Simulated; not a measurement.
# Geometry relaxation, with input and output: WH5O2F (part 1 of 2)

WH5O2F, computed with RKS PBE0-D4/def2-mTZVP.

The input holds or restrains some coordinates. It belongs to a series of runs on one base structure; here: pulled along the bonds that form and break, towards end B.

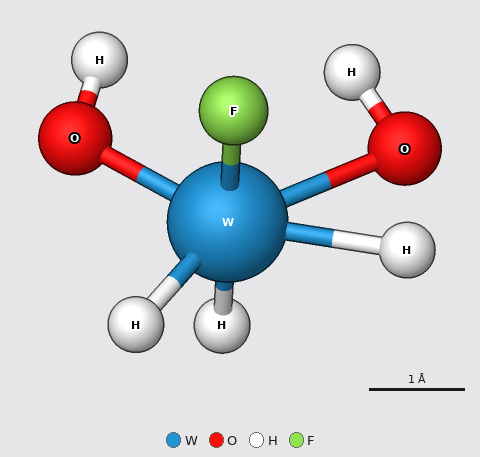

*The structure as given in the input (ball-and-stick view, seen at a tilt). Sticks mark near contacts.*

Bond lengths as drawn: F–W 1.85 Å, H–O 1.01 Å, H–W 1.72 to 1.92 Å and O–W 1.94 to 2.14 Å.

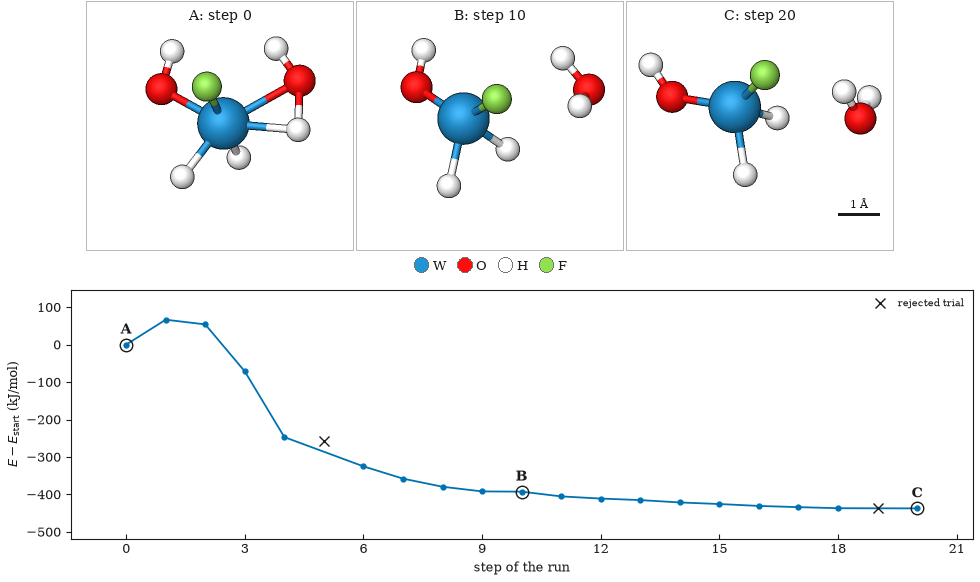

*Frames of the restrained relaxation (ball-and-stick view, seen at a tilt) above the curves, on which the letters mark them (the first geometry is step 0 here and step 1 in the log).*

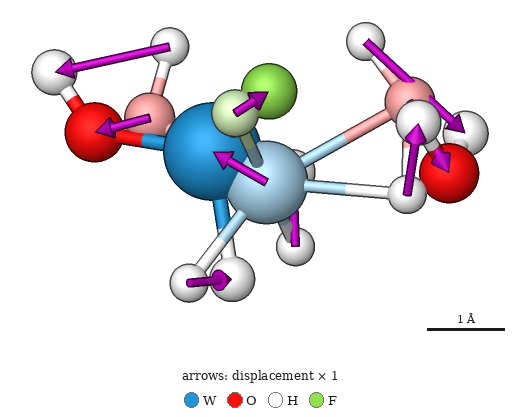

*Start (faint) and end (solid) with the displacements as pink arrows, at true length (ball-and-stick view, seen at a tilt). The two geometries are laid on each other by the best rigid fit.*

The atom that moves furthest after the best rigid fit is H3 (1.77 Å). Largest moves by element: H 1.77 Å, O 1.18 Å, W 0.81 Å, F 0.54 Å. Among the contacts that change: W1–H4 1.920 → 2.929 Å, W1–O2 2.140 → 3.130 Å, O2–H4 1.380 → 0.984 Å, W1–O6 1.940 → 1.830 Å. New bonds form: O2–H4 (1.38 → 0.98 Å). Bonds break: W1–H4 (1.92 → 2.93 Å), W1–O2 (2.14 → 3.13 Å). Among the angles that change: H5–W1–F8 180.0° → 116.7°, O6–W1–F8 90.0° → 135.0°, H3–O2–H4 142.4° → 104.1°. After 20 geometry steps the energy has fallen by 437.3 kJ/mol. The largest force component goes from 5.2 to 0.84 eV/Å. The line search rejected the trial steps at points 5, 19 (counted from 0) and went back. (Atoms are counted from 1 in the order of the input.)

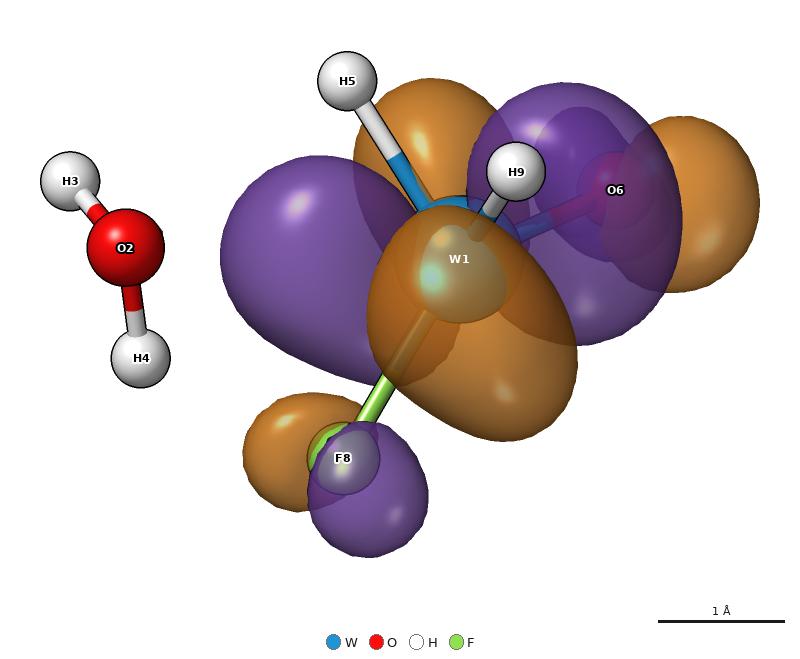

*One frontier orbital at ±0.1 Å⁻³ᐟ² (orange and purple are the two phases), seen at a tilt.*

The LUMO, at −2.04 eV. By Hirshfeld shares it lies mainly on W1 (75 %) and O6 (10 %).

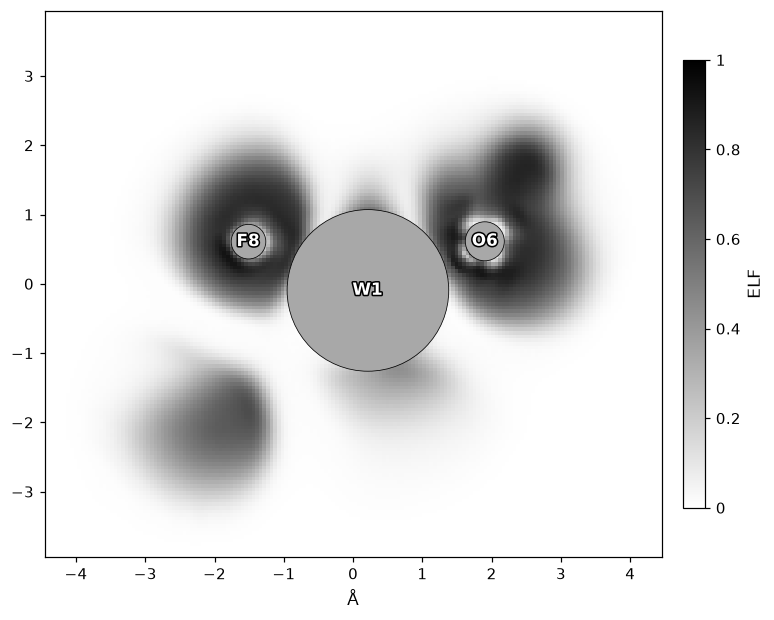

*ELF on the plane of atoms O6, W1 and F8. Grey discs, where drawn, cover atomic cores.*

W–O (1.83 Å): the ELF peaks at about 0.85 in the valence shell of O, 0.6 Å from its nucleus, and drops to about 0.25 between the two atoms. W–F (1.86 Å): the ELF peaks at about 0.85 in the valence shell of F, 0.5 Å from its nucleus, and drops to about 0.20 between the two atoms.

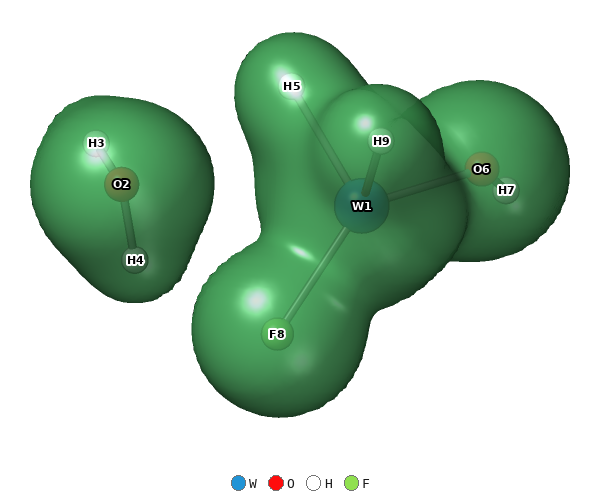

*Isosurface of the total electron density at 0.2 e/Å³ (green), seen at a tilt.*

At this value the surface falls into two separate pieces. It is pinched off along the W···O (3.13 Å) contacts. On the grid the lowest density along these lines, outside the cores, is 0.07 e/Å³ (W···O, 3.13 Å), 1.2 e/Å³ (W–O, 1.83 Å), 0.99 e/Å³ (W–F, 1.86 Å) and 2.3 e/Å³ (O–H, 0.97 Å).

The input that produced these results follows, with the program's output.

**The input**
```yaml
crystal:
  periodic: [false, false, false]
  atoms:
    - { symbol: W, position_ang: [0.0, 0.0, 0.0] }
    - { symbol: O, position_ang: [0.9539, 0.0, 1.9156] }
    - { symbol: H, position_ang: [0.0444, -0.2814, 2.2528] }
    - { symbol: H, position_ang: [1.7505, 0.0, 0.7888] }
    - { symbol: H, position_ang: [0.0, 1.72, 0.0] }
    - { symbol: O, position_ang: [-1.94, 0.0, 0.0] }
    - { symbol: H, position_ang: [-2.2771, -0.1263, 0.9437] }
    - { symbol: F, position_ang: [0.0, -1.85, 0.0] }
    - { symbol: H, position_ang: [0.0, 0.0, -1.72] }
basis:
  gaussian: { orbitals: def2-mTZVP }
hamiltonian:
  xc: pbe0
  dispersion: d4
relax:
  f_tol: 0.15
  max_steps: 25
  restrain:
    - { distance: [1, 3], at: 1.01, k: 30.0 }
    - { distance: [0, 1], at: 3.14, k: 30.0 }
    - { distance: [0, 3], at: 2.92, k: 30.0 }
output:
  orbitals: {}
```

Launched with:
```bash
dft run input.yaml --threads 4 --pin off --max-ram 5120MiB --backend cpu --events-out ev --progress --plain --runs-dir out
```

**Log**
```
The last accepted step is kept in [file] (removed where the run ends without a failure and the disk answers)
Engine: dft, aarch64-unknown-linux-gnu
Functional definition: PBE0
  parameter a = 0.25
  parameter kappa = 0.804
  parameter beta = 0.06672455060314922
  exchange = (1 - a)*pbe_x(kappa = kappa, mu = beta*pi^2/3) + a*exact_x
  correlation = pbe_c(beta = beta)
1060 factors; their error is unknown
mean field evaluation 1: about -8694.0442 eV, gradient 8.9e1 eV
mean field evaluation 2: about -8443.8130 eV, gradient 3.3e2 eV
mean field evaluation 4: about -8705.2967 eV, gradient 4.3e1 eV
mean field evaluation 8: about -8708.6694 eV, gradient 1.9e0 eV
mean field evaluation 16: about -8708.7211 eV, gradient 2.4e-2 eV
mean field evaluation 32: about -8708.7212 eV, gradient 2.0e-4 eV
mean field -8708.72117151 eV, -320.0396000697 hartree, gradient 2.8e-5 eV, S^2 0.000000; 2 other end points of the search recorded, 0 dependent functions left out
the calculation of the forces begins
reference -8708.72120742 eV, -320.0396013894 hartree; 22, 22 occupied and 96, 96 virtual orbitals, 1060 factors
relax step   1: F+E_penalty+E_count = -8708.85627118 eV  Δ(F+E_penalty+E_count) = +0.000e0 eV  max|allowed force component| = 5.201e0 eV/Å  E_restraint = 32.05352235 eV  max|allowed force component, restraints' pulls added| = 4.254e1 eV/Å  Δτ_max = 0.0000 Å  (80 SCF iters, accepted)
  distance O 1 - H 3 = 1.3799 Å
  distance W 0 - O 1 = 2.1400 Å
  distance W 0 - H 3 = 1.9200 Å
these checks for a lower state are left out or cut short: starts, cluster_reference, orbital_swaps, neighbouring_geometries, increment
1060 factors; their error is unknown
mean field -8708.02527430 eV, -320.0140263192 hartree, gradient 1.6e-5 eV, S^2 0.000000; 0 other end points of the search recorded, 0 dependent functions left out
[... from here on the field's lines of each further geometry are left out, up to the last ...]
relax step   2: F+E_penalty+E_count = -8708.16624678 eV  Δ(F+E_penalty+E_count) = +6.900e-1 eV  max|allowed force component| = 4.513e0 eV/Å  E_restraint = 17.43923001 eV  max|allowed force component, restraints' pulls added| = 2.871e1 eV/Å  Δτ_max = 0.1946 Å  (87 SCF iters, accepted)
relax step   3: F+E_penalty+E_count = -8708.29674689 eV  Δ(F+E_penalty+E_count) = -1.305e-1 eV  max|allowed force component| = 4.624e0 eV/Å  E_restraint = 6.79871121 eV  max|allowed force component, restraints' pulls added| = 1.659e1 eV/Å  Δτ_max = 0.1949 Å  (76 SCF iters, accepted)
relax step   4: F+E_penalty+E_count = -8709.59709378 eV  Δ(F+E_penalty+E_count) = -1.300e0 eV  max|allowed force component| = 5.544e0 eV/Å  E_restraint = 0.81256145 eV  max|allowed force component, restraints' pulls added| = 7.371e0 eV/Å  Δτ_max = 0.1946 Å  (52 SCF iters, accepted)
relax step   5: F+E_penalty+E_count = -8711.41581106 eV  Δ(F+E_penalty+E_count) = -1.819e0 eV  max|allowed force component| = 4.525e0 eV/Å  E_restraint = 0.00579075 eV  max|allowed force component, restraints' pulls added| = 4.211e0 eV/Å  Δτ_max = 0.1949 Å  (47 SCF iters, accepted)
relax step   6: F+E_penalty+E_count = -8711.52419940 eV  Δ(F+E_penalty+E_count) = -1.084e-1 eV  max|allowed force component| = 9.011e0 eV/Å  E_restraint = 0.28573441 eV  max|allowed force component, restraints' pulls added| = 1.154e1 eV/Å  Δτ_max = 0.1968 Å  (48 SCF iters, rejected (line search))
relax step   7: F+E_penalty+E_count = -8712.22556657 eV  Δ(F+E_penalty+E_count) = -8.098e-1 eV  max|allowed force component| = 1.789e0 eV/Å  E_restraint = 0.03071677 eV  max|allowed force component, restraints' pulls added| = 1.902e0 eV/Å  Δτ_max = 0.0984 Å  (47 SCF iters, accepted)
relax step   8: F+E_penalty+E_count = -8712.56477204 eV  Δ(F+E_penalty+E_count) = -3.392e-1 eV  max|allowed force component| = 1.007e0 eV/Å  E_restraint = 0.04063974 eV  max|allowed force component, restraints' pulls added| = 7.565e-1 eV/Å  Δτ_max = 0.0998 Å  (46 SCF iters, accepted)
relax step   9: F+E_penalty+E_count = -8712.78977898 eV  Δ(F+E_penalty+E_count) = -2.250e-1 eV  max|allowed force component| = 1.116e0 eV/Å  E_restraint = 0.03521183 eV  max|allowed force component, restraints' pulls added| = 8.690e-1 eV/Å  Δτ_max = 0.1460 Å  (43 SCF iters, accepted)
relax step  10: F+E_penalty+E_count = -8712.91842478 eV  Δ(F+E_penalty+E_count) = -1.286e-1 eV  max|allowed force component| = 1.459e0 eV/Å  E_restraint = 0.01065779 eV  max|allowed force component, restraints' pulls added| = 1.280e0 eV/Å  Δτ_max = 0.1947 Å  (43 SCF iters, accepted)
relax step  11: F+E_penalty+E_count = -8712.92572448 eV  Δ(F+E_penalty+E_count) = -7.300e-3 eV  max|allowed force component| = 2.503e0 eV/Å  E_restraint = 0.01171209 eV  max|allowed force component, restraints' pulls added| = 2.848e0 eV/Å  Δτ_max = 0.1936 Å  (45 SCF iters, accepted)
relax step  12: F+E_penalty+E_count = -8713.05668857 eV  Δ(F+E_penalty+E_count) = -1.310e-1 eV  max|allowed force component| = 1.268e0 eV/Å  E_restraint = 0.01325194 eV  max|allowed force component, restraints' pulls added| = 1.140e0 eV/Å  Δτ_max = 0.1950 Å  (45 SCF iters, accepted)
relax step  13: F+E_penalty+E_count = -8713.11662763 eV  Δ(F+E_penalty+E_count) = -5.994e-2 eV  max|allowed force component| = 9.951e-1 eV/Å  E_restraint = 0.01668944 eV  max|allowed force component, restraints' pulls added| = 6.568e-1 eV/Å  Δτ_max = 0.1997 Å  (46 SCF iters, accepted)
relax step  14: F+E_penalty+E_count = -8713.15876559 eV  Δ(F+E_penalty+E_count) = -4.214e-2 eV  max|allowed force component| = 1.355e0 eV/Å  E_restraint = 0.01025556 eV  max|allowed force component, restraints' pulls added| = 9.780e-1 eV/Å  Δτ_max = 0.1947 Å  (46 SCF iters, accepted)
relax step  15: F+E_penalty+E_count = -8713.22422476 eV  Δ(F+E_penalty+E_count) = -6.546e-2 eV  max|allowed force component| = 1.042e0 eV/Å  E_restraint = 0.01240695 eV  max|allowed force component, restraints' pulls added| = 4.639e-1 eV/Å  Δτ_max = 0.1996 Å  (42 SCF iters, accepted)
relax step  16: F+E_penalty+E_count = -8713.26767377 eV  Δ(F+E_penalty+E_count) = -4.345e-2 eV  max|allowed force component| = 1.144e0 eV/Å  E_restraint = 0.00916868 eV  max|allowed force component, restraints' pulls added| = 6.485e-1 eV/Å  Δτ_max = 0.1960 Å  (42 SCF iters, accepted)
relax step  17: F+E_penalty+E_count = -8713.32062137 eV  Δ(F+E_penalty+E_count) = -5.295e-2 eV  max|allowed force component| = 1.010e0 eV/Å  E_restraint = 0.01039532 eV  max|allowed force component, restraints' pulls added| = 3.783e-1 eV/Å  Δτ_max = 0.1999 Å  (43 SCF iters, accepted)
relax step  18: F+E_penalty+E_count = -8713.35379404 eV  Δ(F+E_penalty+E_count) = -3.317e-2 eV  max|allowed force component| = 9.683e-1 eV/Å  E_restraint = 0.01031103 eV  max|allowed force component, restraints' pulls added| = 2.846e-1 eV/Å  Δτ_max = 0.2000 Å  (43 SCF iters, accepted)
relax step  19: F+E_penalty+E_count = -8713.38373940 eV  Δ(F+E_penalty+E_count) = -2.995e-2 eV  max|allowed force component| = 8.423e-1 eV/Å  E_restraint = 0.01312292 eV  max|allowed force component, restraints' pulls added| = 2.178e-1 eV/Å  Δτ_max = 0.2000 Å  (44 SCF iters, accepted)
relax step  20: F+E_penalty+E_count = -8713.37737398 eV  Δ(F+E_penalty+E_count) = +6.365e-3 eV  max|allowed force component| = 7.167e-1 eV/Å  E_restraint = 0.01691588 eV  max|allowed force component, restraints' pulls added| = 2.970e-1 eV/Å  Δτ_max = 0.1156 Å  (43 SCF iters, rejected (line search))
the calculation of the forces begins
reference -8713.26498750 eV, -320.2065822276 hartree; 22, 22 occupied and 96, 96 virtual orbitals, 1060 factors
relax step  21: F+E_penalty+E_count = -8713.38846108 eV  Δ(F+E_penalty+E_count) = -4.722e-3 eV  max|allowed force component| = 8.361e-1 eV/Å  E_restraint = 0.01231622 eV  max|allowed force component, restraints' pulls added| = 1.442e-1 eV/Å  Δτ_max = 0.0565 Å  (39 SCF iters, accepted)
  distance O 1 - H 3 = 0.9844 Å
  distance W 0 - O 1 = 3.1303 Å
  distance W 0 - H 3 = 2.9286 Å
1060 factors; their error is unknown
mean field evaluation 224: about -8713.2649 eV, gradient 1.4e-1 eV
mean field -8713.26495212 eV, -320.2065809273 hartree, gradient 1.8e-5 eV, S^2 0.000000; 1 other end points of the search recorded, 0 dependent functions left out
the calculation of the forces begins
reference -8713.26498750 eV, -320.2065822276 hartree; 22, 22 occupied and 96, 96 virtual orbitals, 1060 factors
Total energy: -8713.38849646 eV, -320.2111210981 hartree
Atom 0 at    -0.763941    -0.245689    -0.085409 Å, force     0.042312     0.147078     0.023051 eV/Å
Atom 1 at     1.992419     0.073559     1.363422 Å, force    -0.566583    -0.836086     0.024521 eV/Å
Atom 2 at     1.580355     0.505201     2.124541 Å, force     0.073443    -0.053750    -0.119742 eV/Å
Atom 3 at     1.675830    -0.857186     1.414617 Å, force     0.488978     0.815300     0.093416 eV/Å
Atom 4 at    -0.418727     1.169492     0.747283 Å, force    -0.015906    -0.038929     0.002211 eV/Å
Atom 5 at    -2.506163     0.132637    -0.497275 Å, force    -0.060868    -0.040247     0.034705 eV/Å
Atom 6 at    -3.352339    -0.186974    -0.159585 Å, force     0.063258     0.027385    -0.056437 eV/Å
Atom 7 at     0.163515    -1.773177     0.437659 Å, force    -0.005654    -0.006820    -0.005887 eV/Å
Atom 8 at     0.160752     0.644437    -1.164354 Å, force    -0.018982    -0.013931     0.004163 eV/Å
Dipole moment:    -0.785541    -0.317461     0.305169 e Å
```

Cost: the PBE0-D4/def2-mTZVP relaxation behind this (9 atoms in its input) took 42 s (wall time) on 4 threads of Arm Neoverse V1, with a peak memory of 0.25 GiB. The host was shared with other jobs. The program was a development build.
